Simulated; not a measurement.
## Al: geometry relaxation

- system: Al (Fm-3m, 1 atom in the cell)
- method: DFT, PBE, PAW with the program's default frozen-core files, scalar-relativistic, no spin polarisation

The structure was built on a prototype by a generator; it need not be a known phase. It belongs to a series of runs on one base structure; here: cell relaxed at zero pressure.

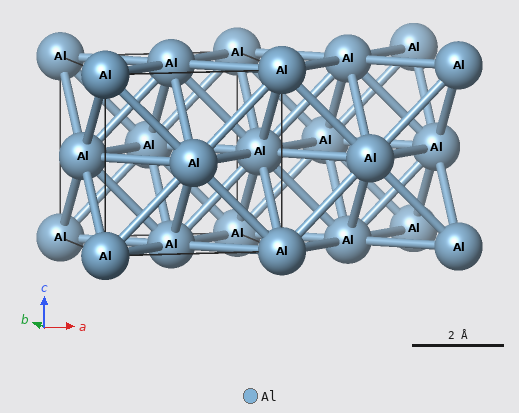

*The structure as given in the input (ball-and-stick view of the cell 4 times as large as that of the calculation, set on its symmetry axes, repeated 2 × 1 × 1, seen slightly off an axis).*

### Results in brief

| quantity | value |
| --- | --- |
| outcome | converged |
| space group (tolerance 0.01 Å) | Fm-3m (225) |
| electrons treated | 3 |
| free energy | −537.5065 eV |
| Fermi energy | 7.955 eV |
| pressure | 0.01 GPa |
| final volume | 16.48 Å³ |
| largest force (length of the vector) at the end | under 0.001 eV/Å |
| final cell | a = 2.857 Å, b = 2.857 Å, c = 2.857 Å, α = 60.00°, β = 60.00°, γ = 60.00° |
| hardware | 1 thread of Intel Xeon (Granite Rapids), 64 GiB of memory available, shared host |
| wall time | 1 s |
| peak memory | 0.34 GiB |

### Input file
```yaml
crystal:
  lattice:
    - [0.0, 2.0199666694, 2.0199666694]
    - [2.0199666694, 0.0, 2.0199666694]
    - [2.0199666694, 2.0199666694, 0.0]
  atoms:
    - { symbol: Al, position: [0.0, 0.0, 0.0] }
kpoints:
  mp_grid: { grid: [17, 17, 17] }
scf:
  occupations: { method: fermi_dirac, width: 0.05 }
hamiltonian:
  xc: pbe
  pseudopotentials: { kind: paw }
output:
  forces: true
  stress: true
relax:
  f_tol: 0.005
  max_steps: 40
  cell: {}
```

Command:
```bash
dft run input.yaml --threads 1 --pin off --max-ram 3584MiB --backend cpu --events-out ev --progress --plain --runs-dir out
```

### Output
```
Engine: dft, x86_64-unknown-linux-gnu
Pseudopotentials: kind: paw
Pseudopotential: Al, paw, valence charge 3, recommended cutoff 420 eV (normal), Al.paw
Functional definition: PBE
  parameter kappa = 0.804
  parameter beta = 0.06672455060314922
  exchange = pbe_x(kappa = kappa, mu = beta*pi^2/3)
  correlation = pbe_c(beta = beta)
Crystal: 1 atoms, lattice volume = 16.484 Å³
Basis set: ecut = 420 eV, 331 PW (Γ), exchange–correlation on 40×40×40 points (8 copies of the dense FFT grid, shifted against one another)
Bands: 6, of which v1, the nominal top of the filled ones, is band 2 counted from 1 (1 counted from 0)
Symmetry: 48 space group operations
Space group: Fm-3m (ITA 225), of the structure as read, at distance tolerance 2.5e-5 Å
k-points: 165 of 4913
Non-local potential: Al, projectors of the file, l = 0: 2, l = 1: 2, l = 2: 1
PAW form: soft (Blöchl's): semilocal exchange-correlation on the pseudo side does not see the compensation charge
PAW one-centre angular grid: Al, 110 points (default); XC on 64 Gauss nodes
Initial density: superposition of atomic densities (neutral atoms: chi_scale 0, normalization atom), corrected by the library's trained network
Initial wavefunctions: pseudopotential atomic-orbital guess
Functional: x = pbe(κ = 0.804, μ = 0.2195149727645171), c = pbe(β = 0.06672455060314922)
SCF iter   1: F=—  HF=-537.506400 eV  |F-HF|=—  |Δ(HF+E_count)|=         —  Δρ=4.94e-4  dr2=1.47e-5  ethr=1.77e-3  ⟨swp⟩=4.7  Hψ=8585  notcnv=0
preconditioner: auto → none  [metal: Δε(μ)=0.035 eV  Ē_g=13.210 eV  σ=0.050 eV  W_gap=0.17  n_scr=0 (ndim 8)  ℏωp=15.8 eV  f_vac=0.000  D(μ)=0.48/eV (n_scr^D=0)]
SCF iter   2: F=—  HF=-537.506445 eV  |F-HF|=—  |Δ(HF+E_count)|=   4.41e-5  Δρ=2.43e-4  dr2=2.94e-6  ethr=4.89e-7  ⟨swp⟩=2.0  Hψ=2517  notcnv=0  defer=2
iter 3 did not close the SCF: its close was put off for the readings that it lacked (scf_convergence_deferred on its scf_iter line)
SCF iter   3: F=-537.506455 eV  HF=-537.506455 eV  |F-HF|=1.16e-8  |Δ(HF+E_count)|=   1.09e-5  Δρ=1.79e-5  dr2=4.04e-8  ethr=9.82e-8  ⟨swp⟩=2.0  Hψ=1167  notcnv=0  defer=2
iter 4 did not close the SCF: its close was put off for the readings that it lacked (scf_convergence_deferred on its scf_iter line)
SCF iter   4: F=-537.506455 eV  HF=-537.506455 eV  |F-HF|=7.12e-10  |Δ(HF+E_count)|=   1.34e-8  Δρ=4.22e-6  dr2=3.13e-9  ethr=1.35e-9  ⟨swp⟩=1.0  Hψ=926  notcnv=0  defer=2
iter 5 did not close the SCF: its close was put off for the readings that it lacked (scf_convergence_deferred on its scf_iter line)
SCF iter   5: F=-537.506455 eV  HF=-537.506455 eV  |F-HF|=4.89e-12  |Δ(HF+E_count)|=  6.43e-10  Δρ=2.87e-7  dr2=1.56e-11  ethr=1.04e-10  ⟨swp⟩=1.0  Hψ=926  notcnv=0  defer=2
SCF iter   6: F=-537.506455 eV  HF=-537.506455 eV  |F-HF|=6.82e-13  |Δ(HF+E_count)|=  1.48e-12  Δρ=7.61e-8  dr2=1.11e-12  ethr=1.00e-12  ⟨swp⟩=1.0  Hψ=2347  notcnv=0
SCF 1 converged in 6 iterations: F = -537.506455 eV  dr2 = 1.11e-12
  greatest PAW one-centre occupation: 0.446 electrons in one spin orbital (limit 2), on the Al atom at site 0 (counted from 0), in its partial waves of l = 0
relax step   1: F+E_penalty+E_count = -537.50645550 eV  Δ(F+E_penalty+E_count) = +0.000e0 eV  max|allowed force component| = 0.000e0 eV/Å  Δτ_max = 0.0000 Å  P = +0.013 GPa  Ω = 16.484 Å³  (6 SCF iters, dr2 threshold 1.00e-7 eV, accepted)
Initial density: handed on by an earlier stage of this run
Initial wavefunctions: pseudopotential atomic-orbital guess (no wavefunctions were taken with the density)
iter 1 solved again at ethr=5.33e-9 eV; its pass at ethr=3.10e-3 eV (dr2=1.60e-7 eV) is discarded
SCF iter   1: F=—  HF=-537.506432 eV  |F-HF|=—  |Δ(HF+E_count)|=         —  Δρ=6.46e-7  dr2=2.84e-11  ethr=5.33e-9  ⟨swp⟩=3.2  Hψ=11632  notcnv=0
preconditioner: auto → none  [metal: Δε(μ)=0.034 eV  Ē_g=13.210 eV  σ=0.050 eV  W_gap=0.17  n_scr=0 (ndim 8)  ℏωp=15.8 eV  f_vac=0.000  D(μ)=0.48/eV (n_scr^D=0)]
SCF iter   2: F=-537.506455 eV  HF=-537.506455 eV  |F-HF|=9.55e-12  |Δ(HF+E_count)|=   2.35e-5  Δρ=2.83e-7  dr2=3.70e-12  ethr=1.00e-12  ⟨swp⟩=2.4  Hψ=3281  notcnv=0
SCF 2 converged in 2 iterations: F = -537.506455 eV  dr2 = 3.70e-12
relax step   2: F+E_penalty+E_count = -537.50645550 eV  Δ(F+E_penalty+E_count) = -2.274e-13 eV  max|allowed force component| = 0.000e0 eV/Å  Δτ_max = 0.0000 Å  P = +0.013 GPa  Ω = 16.484 Å³  stress off target by 1.32e-2 GPa  SCF on the basis re-selected at this cell (its energy is not comparable with the rows above)  (2 SCF iters)
basis re-selected at this cell: Δ(F+E_penalty+E_count) = -2.274e-13 eV, ΔP = +0.000 GPa vs the last step (what re-selecting the basis moved, of the pressure what is left beyond the Pulay correction that the steps carried, after the strain that the cell walked since its last selection, with what the two solves' SCF thresholds leave and, on support functions, any second-order correction that the steps lacked; it is no measure of the basis error at this ecutwfc). This SCF's stress stands 1.32e-2 GPa from its target on what of the cell is left free (relax.cell.stress_tol is 5.00e-2 GPa) and its largest allowed force component is 0.00e0 eV/Å (relax.f_tol is 5.00e-3 eV/Å): within both
SCF converged after 2 iterations
Free energy (F): -537.506455 eV
Harris-Foulkes:  -537.506455 eV  (|F-HF|=9.55e-12)
Internal energy: -537.502733 eV  (E = F + TS)
E sigma→0 (E₀):  -537.504594 eV
Entropy (-TS):   -0.003723 eV (-3.723 meV/atom)
Fermi energy:    7.955446 eV
--- Per-component energies (eV) ---
  E_band       = 10.590938
  E_kinetic    = 22.782425
  E_local      = 9.912320  (includes V_loc(G=0)·N_el)
  E_nonlocal   = 10.310864
  E_hartree    = 0.105070
  E_xc         = -39.736919
  E_vxc        = -28.964360  (∫ρ·V_xc dr)
  E_paw        = -467.337716  (= ΣΔE_a)
  E_vpaw       = -3.660449  (= ΣTr[D̂ρ^β])
  E_aug_tail   = -0.000002  (compensation charges beyond the density's cutoff)
  E_ewald      = -73.538775
  E_smearing   = -0.003723  (= −TS)
  E_closure    = 0.000000  (closes the sum)
  Σ components = -537.506455   (vs F -537.506455, Δ=0.00e0)
--- Forces (eV/Å), atoms counted from 1 ---
  atom   1  Al     0.00000000     0.00000000     0.00000000
  max |Σ_I F_I| component: 3.85e-34 eV/Å
--- Stress (GPa, compression-positive) ---
        0.013237      -0.000000       0.000000
       -0.000000       0.013237      -0.000000
        0.000000       0.000000       0.013237
  P = ⅓ Tr σ = 0.0132 GPa (0.132 kbar)
--- Relaxed structure (1 steps of the walk, 1 accepted, 1 SCFs on fresh bases) ---
  F+E_penalty+E_count = -537.50645550 eV   max|allowed force component| = 0.000e0 eV/Å   (the final SCF, on the basis selected at the relaxed cell)
  cell:  # Å, volume = 16.4840 Å³
    - [0.0, 2.0199666694, 2.0199666694]
    - [2.0199666694, 0.0, 2.0199666694]
    - [2.0199666694, 2.0199666694, 0.0]
  atoms:
    - { symbol: Al, position: [0.0, 0.0, 0.0] }
```

### Trajectory as extended XYZ (Å, eV, eV/Å), 2 frames, from step=1 to step=2
```
1
Lattice="0.0000 2.0200 2.0200 2.0200 0.0000 2.0200 2.0200 2.0200 0.0000" Properties=species:S:1:pos:R:3:forces:R:3 step=1 energy=-537.50645 pressure_GPa=0.01
Al    0.0000    0.0000    0.0000    0.0000   0.0000   0.0000
1
Lattice="0.0000 2.0200 2.0200 2.0200 0.0000 2.0200 2.0200 2.0200 0.0000" Properties=species:S:1:pos:R:3:forces:R:3 step=2 energy=-537.50645 pressure_GPa=0.01
Al    0.0000    0.0000    0.0000    0.0000   0.0000   0.0000
```
